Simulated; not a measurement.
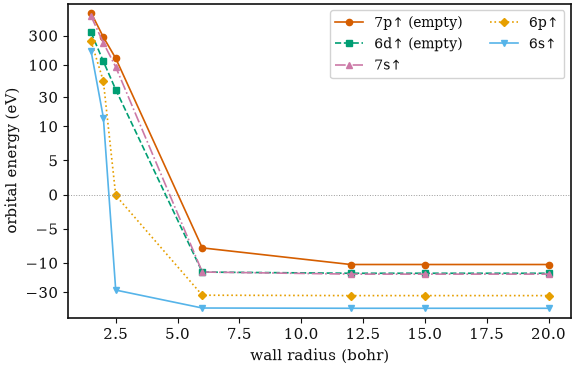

The Ac²⁺ ion; electrons: [Rn] 7s1 (high spin). It is put inside a hard spherical wall of varying radius. Level of theory: scalar-relativistic Kohn-Sham, LDA (Slater exchange, VWN5 correlation), spin-polarised, spherical densities, finite nucleus. Computed with the in-house radial solver. The plot shows the outer orbital energies (spin up), on a scale that is linear within ±10 eV and logarithmic beyond.

Describe the level shifts under confinement.

Answer. The levels rise as the wall closes in: 7s↑ goes from −15.2 eV at 20 bohr to 623.9 eV at 1.5 bohr and passes zero between 6 and 2.5 bohr. On compression 6d↑ drops below 7s↑ between 12 and 6 bohr; the level of higher l rises less. The fastest to rise is 7p↑ (by 723.8 eV), the slowest 6s↑ (by 226.0 eV): the wall presses hardest on the most extended orbitals.

Timing: 7 timed runs behind this needed 0.29 to 0.34 s of wall time each (median 0.32 s), on one thread (processor not recorded).
